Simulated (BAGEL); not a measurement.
**C2H6BS (SMILES [CH2]B(C)S) at ROHF/cc-pVDZ (density fitting with qzvpp-jkfit)**

What is the vertical doublet–quartet gap of C2H6BS at ROHF/cc-pVDZ (density fitting with qzvpp-jkfit)? 

Program for the calculation: BAGEL 1.2.2.

1 further run of the same task is left out (it didn't finish).

## Step 1: The system as given

The species is C2H6BS (10 atoms), meant as a doublet with charge 0. As SMILES, `[CH2]B(C)S`. The shape is that of a PBE0-D4/def2-TZVP optimisation. This is one conformer, not always the lowest.

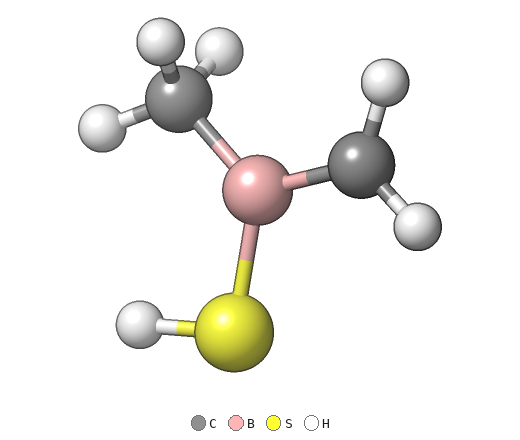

Viewed from a chosen angle; carbon grey, boron pink, sulfur yellow, hydrogen white.

## Step 2: The energy at ROHF/cc-pVDZ (density fitting with qzvpp-jkfit)

File input.json:

```json
{ "bagel": [

{
  "title": "molecule",
  "basis": "cc-pvdz.json",
  "df_basis": "qzvpp-jkfit",
  "angstrom": true,
  "geometry": [
    { "atom": "C", "xyz": [   -1.347600,    0.728200,   -0.615700 ] },
    { "atom": "B", "xyz": [    0.025800,    0.124300,   -0.335600 ] },
    { "atom": "C", "xyz": [    0.392000,   -0.530200,    1.042800 ] },
    { "atom": "S", "xyz": [    1.179000,    0.205800,   -1.720200 ] },
    { "atom": "H", "xyz": [   -2.134400,    0.746700,    0.133900 ] },
    { "atom": "H", "xyz": [   -1.625600,    1.172700,   -1.567200 ] },
    { "atom": "H", "xyz": [   -0.198300,   -1.444600,    1.177900 ] },
    { "atom": "H", "xyz": [    0.112100,    0.129900,    1.870400 ] },
    { "atom": "H", "xyz": [    1.443700,   -0.796500,    1.159200 ] },
    { "atom": "H", "xyz": [    2.236400,   -0.387500,   -1.142600 ] }
  ]
},
{ "title": "rohf", "nopen": 1 },
{ "title": "print", "file": "orbitals.molden", "orbitals": true }

]}
```

The basis set cc-pVDZ is read from a file made from the Basis Set Exchange's data (not shown).

The run is started by

```bash
$ BAGEL_NUM_THREADS=1 BAGEL input.json > input.out
```

Standard output:

```text
* using 1 threads per process

  ===============================================================
  ===============================================================

  *** Geometry ***

  { "atom" : "C", "xyz" : [     -2.546595,      1.376099,     -1.163504 ] },
  { "atom" : "B", "xyz" : [      0.048755,      0.234893,     -0.634192 ] },
  { "atom" : "C", "xyz" : [      0.740773,     -1.001933,      1.970606 ] },
  { "atom" : "S", "xyz" : [      2.227987,      0.388906,     -3.250707 ] },
  { "atom" : "H", "xyz" : [     -4.033431,      1.411058,      0.253034 ] },
  { "atom" : "H", "xyz" : [     -3.071939,      2.216082,     -2.961579 ] },
  { "atom" : "H", "xyz" : [     -0.374733,     -2.729898,      2.225908 ] },
  { "atom" : "H", "xyz" : [      0.211838,      0.245475,      3.534544 ] },
  { "atom" : "H", "xyz" : [      2.728198,     -1.505167,      2.190571 ] },
  { "atom" : "H", "xyz" : [      4.226184,     -0.732269,     -2.159201 ] },

  Number of auxiliary basis functions:      461

  Since a DF basis is specified, we compute 2- and 3-index integrals:
    o Being stored without compression. Storage requirement is 0.030 GB

  Number of basis functions:       90
  Number of electrons      :       39

    * METHOD: MOLECULE                             0.23

  *** Open-shell HF ***

  === Nuclear Repulsion ===
   136.1614714340

      * DIIS with orbital gradients will be used.

  === ROHF iteration (cc-pvdz.json) ===
      0       -501.24934059          0.03155789           0.12
      1       -501.41198716          0.01508498           0.12
      2       -501.44881676          0.00705079           0.12
      3       -501.45792080          0.00149317           0.12
      4       -501.45927406          0.00044712           0.12
      5       -501.45950011          0.00019947           0.12
      6       -501.45954487          0.00004584           0.12
      7       -501.45955551          0.00001821           0.12
      8       -501.45955695          0.00000555           0.12
      9       -501.45955709          0.00000209           0.12
     10       -501.45955699          0.00000094           0.12
     11       -501.45955700          0.00000028           0.12
     12       -501.45955701          0.00000013           0.12
     13       -501.45955702          0.00000005           0.12
     14       -501.45955702          0.00000002           0.12
     15       -501.45955702          0.00000001           0.12
     16       -501.45955702          0.00000000           0.12
    * SCF iteration converged.

    * S^2 (ROHF) is 0.7500

    * Permanent dipole moment:
           (    0.166195,     0.133859,    -0.500435) a.u.

    * METHOD: ROHF                                 2.21

    * METHOD: PRINT                                0.02

  ===============================================================
```

Wall time 2.6 s (1 thread of Arm Neoverse V1, shared host); peak memory 0.12 GiB.

## Step 3: The quartet at the same level

File input.json:

```json
{ "bagel" : [

{
  "title" : "molecule",
  "basis" : "cc-pvdz.json",
  "df_basis" : "qzvpp-jkfit",
  "angstrom" : true,
  "geometry" : [
    { "atom" : "C", "xyz" : [   -1.347600,    0.728200,   -0.615700 ] },
    { "atom" : "B", "xyz" : [    0.025800,    0.124300,   -0.335600 ] },
    { "atom" : "C", "xyz" : [    0.392000,   -0.530200,    1.042800 ] },
    { "atom" : "S", "xyz" : [    1.179000,    0.205800,   -1.720200 ] },
    { "atom" : "H", "xyz" : [   -2.134400,    0.746700,    0.133900 ] },
    { "atom" : "H", "xyz" : [   -1.625600,    1.172700,   -1.567200 ] },
    { "atom" : "H", "xyz" : [   -0.198300,   -1.444600,    1.177900 ] },
    { "atom" : "H", "xyz" : [    0.112100,    0.129900,    1.870400 ] },
    { "atom" : "H", "xyz" : [    1.443700,   -0.796500,    1.159200 ] },
    { "atom" : "H", "xyz" : [    2.236400,   -0.387500,   -1.142600 ] }
  ]
},
{ "title" : "rohf", "nopen" : 3 },
{ "title" : "print", "file" : "orbitals.molden", "orbitals" : true }

]}
```

The basis set cc-pVDZ is read from a file made from the Basis Set Exchange's data (not shown).

The run is started by

```bash
$ BAGEL_NUM_THREADS=1 BAGEL input.json > input.out
```

Standard output:

```text
* using 1 threads per process

  ===============================================================
  ===============================================================

  *** Geometry ***

  { "atom" : "C", "xyz" : [     -2.546595,      1.376099,     -1.163504 ] },
  { "atom" : "B", "xyz" : [      0.048755,      0.234893,     -0.634192 ] },
  { "atom" : "C", "xyz" : [      0.740773,     -1.001933,      1.970606 ] },
  { "atom" : "S", "xyz" : [      2.227987,      0.388906,     -3.250707 ] },
  { "atom" : "H", "xyz" : [     -4.033431,      1.411058,      0.253034 ] },
  { "atom" : "H", "xyz" : [     -3.071939,      2.216082,     -2.961579 ] },
  { "atom" : "H", "xyz" : [     -0.374733,     -2.729898,      2.225908 ] },
  { "atom" : "H", "xyz" : [      0.211838,      0.245475,      3.534544 ] },
  { "atom" : "H", "xyz" : [      2.728198,     -1.505167,      2.190571 ] },
  { "atom" : "H", "xyz" : [      4.226184,     -0.732269,     -2.159201 ] },

  Number of auxiliary basis functions:      461

  Since a DF basis is specified, we compute 2- and 3-index integrals:
    o Being stored without compression. Storage requirement is 0.030 GB

  Number of basis functions:       90
  Number of electrons      :       39

    * METHOD: MOLECULE                             0.23

  *** Open-shell HF ***

  === Nuclear Repulsion ===
   136.1614714340

      * DIIS with orbital gradients will be used.

  === ROHF iteration (cc-pvdz.json) ===
      0       -500.99442662          0.03515578           0.12
      1       -501.18287328          0.01572984           0.12
      2       -501.21702693          0.00724959           0.12
      3       -501.22512457          0.00118610           0.12
      4       -501.22568447          0.00023212           0.12
      5       -501.22576331          0.00011472           0.12
      6       -501.22579201          0.00005928           0.12
      7       -501.22580768          0.00004537           0.12
      8       -501.22582229          0.00002717           0.12
      9       -501.22582874          0.00001660           0.12
[... 16 lines of this table left out ...]
     26       -501.22583203          0.00000002           0.12
     27       -501.22583203          0.00000001           0.12
     28       -501.22583203          0.00000001           0.12
     29       -501.22583203          0.00000001           0.12
    * SCF iteration converged.

    * S^2 (ROHF) is 3.7500

    * Permanent dipole moment:
           (   -1.201806,     0.128639,     0.961540) a.u.

    * METHOD: ROHF                                 3.74

    * METHOD: PRINT                                0.02

  ===============================================================
```

It took 4.2 s on 1 thread of Arm Neoverse V1, shared host; peak memory 0.12 GiB.

## Step 4: Outcome

At ROHF/cc-pVDZ (density fitting with qzvpp-jkfit):

| quantity | value |
| --- | --- |
| doublet: total energy | -501.45956 Eh |
| doublet: dipole moment | 1.38 D |
| doublet: ⟨S²⟩ | 0.750 |
| quartet: total energy | -501.22583 Eh |
| quartet: dipole moment | 3.93 D |
| quartet: ⟨S²⟩ | 3.750 |
| vertical energy of the quartet above the doublet | 6.360 eV |

In words: At this shape the quartet lies 6.36 eV (614 kJ/mol) above the doublet.
